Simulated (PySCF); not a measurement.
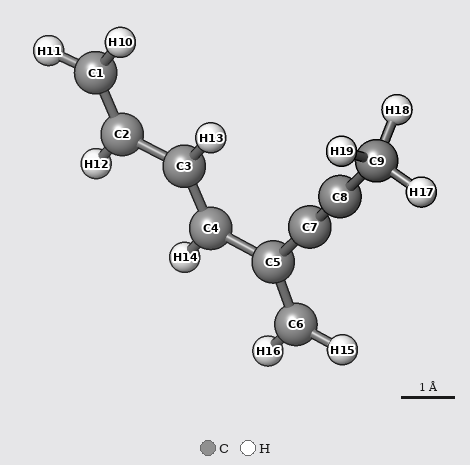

**Figure 1.** The structure as given in the input (ball-and-stick view, seen at a tilt; atoms are numbered from 1 in the order of the input). Bond lengths as drawn: C–C 1.21 to 1.46 Å and C–H 1.09 to 1.10 Å.

## Two runs on C9H10

System: C9H10.
Method of run 1: GIAO PBE0/pcSseg-1 NMR shielding, non-relativistic, gas phase (PySCF 2.14.0).

The geometry comes from this level: PBE0-D3(BJ)/def2-SVP. Text and figures count atoms from 1; the logs count them from 0 in places.

### Input file, run 1
```
{"job": {"kind": "nmr", "xc": "PBE0", "basis": "pcSseg-1"}, "charge": 0, "multiplicity": 1}
C     -1.581196     3.125167    -0.632266
C     -1.673109     1.807832    -0.871736
C     -0.757894     0.822003    -0.337508
C     -0.853499    -0.500927    -0.580944
C      0.052883    -1.521552    -0.056604
C     -0.123409    -2.827989    -0.359051
C      1.134057    -1.105970     0.788813
C      2.042105    -0.734136     1.504683
C      3.132446    -0.302823     2.361602
H     -0.784381     3.530238    -0.000797
H     -2.294095     3.835960    -1.056212
H     -2.483478     1.433275    -1.508989
H      0.057142     1.181112     0.301639
H     -1.663600    -0.871535    -1.218819
H      0.548676    -3.594859     0.029028
H     -0.948401    -3.142976    -1.002909
H      3.718512    -1.162767     2.721346
H      3.818450     0.370272     1.823290
H      2.754646     0.239372     3.242883
```

The first line tells a small driver script what to run in PySCF; the rest is the geometry in Å.

Command:
```bash
OMP_NUM_THREADS=1 python <driver script> task.json out
```

Hardware: 1 CPU thread, shared host.

### Output (run 1)
```
coarse grid: 15976 points
cycle   1  E = -348.2832064281  dE =  1.102e+00  |g| = 4.120e-01  |ddm| = 4.310e+00
cycle   2  E = -348.2958648070  dE = -1.266e-02  |g| = 3.615e-01  |ddm| = 9.514e-01
cycle   3  E = -348.3303807828  dE = -3.452e-02  |g| = 7.304e-02  |ddm| = 4.373e-01
cycle   4  E = -348.3312586032  dE = -8.778e-04  |g| = 4.431e-02  |ddm| = 9.675e-02
cycle   5  E = -348.3317232799  dE = -4.647e-04  |g| = 9.793e-03  |ddm| = 3.932e-02
cycle   6  E = -348.3317407209  dE = -1.744e-05  |g| = 5.094e-03  |ddm| = 1.264e-02
cycle   7  E = -348.3317473984  dE = -6.678e-06  |g| = 1.112e-03  |ddm| = 4.716e-03
final grid: 154592 points
cycle   8  E = -348.3884402035  dE = -3.701e-05  |g| = 7.639e-03  |ddm| = 8.512e-02
cycle   9  E = -348.3884384161  dE =  1.787e-06  |g| = 8.083e-03  |ddm| = 1.671e-02
cycle  10  E = -348.3884545183  dE = -1.610e-05  |g| = 2.564e-03  |ddm| = 8.605e-03
cycle  11  E = -348.3884563016  dE = -1.783e-06  |g| = 2.841e-04  |ddm| = 2.303e-03
cycle  12  E = -348.3884563153  dE = -1.363e-08  |g| = 1.652e-04  |ddm| = 3.806e-04
cycle  13  E = -348.3884563217  dE = -6.488e-09  |g| = 4.567e-05  |ddm| = 1.678e-04
cycle  14  E = -348.3884563223  dE = -5.235e-10  |g| = 9.404e-06  |ddm| = 4.950e-05
converged SCF energy = -348.3884563223

GIAO shielding tensors (ppm)
atom      isotropic    diamagn.    paramagn.     s11        s22        s33       span
  0 C       57.399     254.152    -196.753    -51.584     66.873    156.909    208.493
  1 C       39.348     254.178    -214.830    -75.481     44.358    149.167    224.648
  2 C       43.263     257.286    -214.023    -52.074     38.855    143.008    195.081
  3 C       43.575     256.953    -213.378    -51.364     50.381    131.709    183.073
  4 C       46.738     262.928    -216.190    -63.171     54.258    149.125    212.296
  5 C       51.662     249.691    -198.028    -59.645     66.420    148.212    207.856
  6 C      102.573     248.837    -146.265     13.168     14.645    279.905    266.738
  7 C       87.405     268.253    -180.849     14.142     26.729    221.344    207.203
  8 C      179.010     253.145     -74.135    171.378    171.766    193.887     22.509
  9 H       25.697      31.808      -6.111     22.948     24.751     29.392      6.444
 10 H       25.805      26.901      -1.095     23.532     24.911     28.973      5.440
 11 H       24.764      30.546      -5.783     22.788     23.259     28.244      5.456
 12 H       24.537      35.954     -11.417     21.582     22.186     29.843      8.261
 13 H       25.146      35.064      -9.918     23.140     23.396     28.903      5.763
 14 H       25.542      29.850      -4.308     22.213     24.201     30.211      7.998
 15 H       25.647      30.538      -4.891     22.589     24.675     29.678      7.089
 16 H       29.181      25.494       3.688     24.085     27.360     36.099     12.014
 17 H       29.139      29.986      -0.847     24.313     27.367     35.737     11.425
 18 H       29.141      29.856      -0.715     24.289     27.408     35.728     11.439
```

Run 2 used a changed input.

### The two runs side by side

```csv
quantity,run 1,run 2
outcome,converged,converged
total energy (hartree),−348.388456,−357.642175
HOMO (eV),−6.18,−7.31
LUMO (eV),−1.52,−3.52
dipole moment (D),0.83,0.72
shielding of C1 (ppm),57.4,47.9
shielding of C2 (ppm),39.3,29.4
shielding of C3 (ppm),43.3,33.1
shielding of C4 (ppm),43.6,33.2
shielding of C5 (ppm),46.7,35.5
shielding of C6 (ppm),51.7,42.0
shielding of C9 (ppm),179.0,164.5
SCF iterations,14,16
basis functions,203,203
wall time (shared host),60 s,57 s
```

What was changed in the input?

The change (lines with − go, lines with + come):
```diff
-"xc": "PBE0"
+"xc": "WP04"
+"pop": false
```

The total energies belong to different methods, so their difference says nothing on which is more stable or more accurate. The HOMO goes from −6.18 to −7.31 eV. The LUMO goes from −1.52 to −3.52 eV. The dipole moment goes from 0.83 to 0.72 D. Of all shieldings, the largest change is that of C9, by −14.5 ppm. The functional changes from PBE0 to WP04. Exact exchange removes part of the self-interaction error of semilocal functionals, which pushes filled and empty levels apart. The SCF takes 16 iterations against 14.

### Output (run 2)
```
coarse grid: 15976 points
cycle   1  E = -357.4276722468  dE =  9.215e-01  |g| = 6.759e-01  |ddm| = 4.476e+00
cycle   2  E = -357.4262736273  dE =  1.399e-03  |g| = 6.752e-01  |ddm| = 1.462e+00
cycle   3  E = -357.5517685093  dE = -1.255e-01  |g| = 1.235e-01  |ddm| = 8.219e-01
cycle   4  E = -357.5550282237  dE = -3.260e-03  |g| = 5.858e-02  |ddm| = 1.512e-01
cycle   5  E = -357.5558540675  dE = -8.258e-04  |g| = 1.470e-02  |ddm| = 4.959e-02
cycle   6  E = -357.5558899764  dE = -3.591e-05  |g| = 8.543e-03  |ddm| = 1.854e-02
cycle   7  E = -357.5559074281  dE = -1.745e-05  |g| = 2.800e-03  |ddm| = 7.865e-03
cycle   8  E = -357.5559093997  dE = -1.972e-06  |g| = 7.772e-04  |ddm| = 2.951e-03
final grid: 154592 points
cycle   9  E = -357.6421554323  dE = -5.738e-05  |g| = 8.532e-03  |ddm| = 9.973e-02
cycle  10  E = -357.6421448766  dE =  1.056e-05  |g| = 1.056e-02  |ddm| = 1.962e-02
cycle  11  E = -357.6421705614  dE = -2.568e-05  |g| = 4.092e-03  |ddm| = 1.179e-02
cycle  12  E = -357.6421752943  dE = -4.733e-06  |g| = 4.967e-04  |ddm| = 3.496e-03
cycle  13  E = -357.6421753382  dE = -4.393e-08  |g| = 2.703e-04  |ddm| = 6.329e-04
cycle  14  E = -357.6421753540  dE = -1.581e-08  |g| = 1.062e-04  |ddm| = 2.800e-04
cycle  15  E = -357.6421753570  dE = -3.043e-09  |g| = 2.063e-05  |ddm| = 1.220e-04
cycle  16  E = -357.6421753571  dE = -8.129e-11  |g| = 1.068e-05  |ddm| = 2.543e-05
converged SCF energy = -357.6421753571

GIAO shielding tensors (ppm)
atom      isotropic    diamagn.    paramagn.     s11        s22        s33       span
  0 C       47.864     254.747    -206.883    -59.905     57.428    146.068    205.973
  1 C       29.379     254.368    -224.989    -84.495     34.235    138.397    222.892
  2 C       33.102     258.691    -225.589    -62.102     27.764    133.643    195.745
  3 C       33.156     257.960    -224.804    -61.757     38.462    122.762    184.520
  4 C       35.518     263.936    -228.417    -71.412     42.232    135.735    207.147
  5 C       41.952     250.712    -208.760    -69.025     56.607    138.274    207.299
  6 C       94.889     249.647    -154.758      4.286      5.314    275.068    270.781
  7 C       81.712     268.456    -186.744      7.081     18.857    219.199    212.118
  8 C      164.534     255.785     -91.250    156.917    157.292    179.394     22.477
  9 H       26.337      32.988      -6.651     23.716     25.341     29.954      6.237
 10 H       26.425      26.592      -0.167     24.317     25.556     29.402      5.085
 11 H       25.460      31.087      -5.627     23.466     23.994     28.919      5.454
 12 H       25.174      37.813     -12.640     22.236     22.782     30.502      8.266
 13 H       25.782      35.904     -10.122     23.785     23.997     29.565      5.780
 14 H       26.167      30.018      -3.851     22.979     24.858     30.663      7.684
 15 H       26.252      31.043      -4.790     23.343     25.252     30.163      6.820
 16 H       29.496      25.007       4.488     24.797     27.835     35.855     11.058
 17 H       29.467      31.221      -1.754     25.042     27.819     35.539     10.497
 18 H       29.469      31.046      -1.576     25.020     27.858     35.531     10.511
```

Hardware for the timed runs behind this: one thread of Arm Neoverse N1. The machines were shared with other jobs.
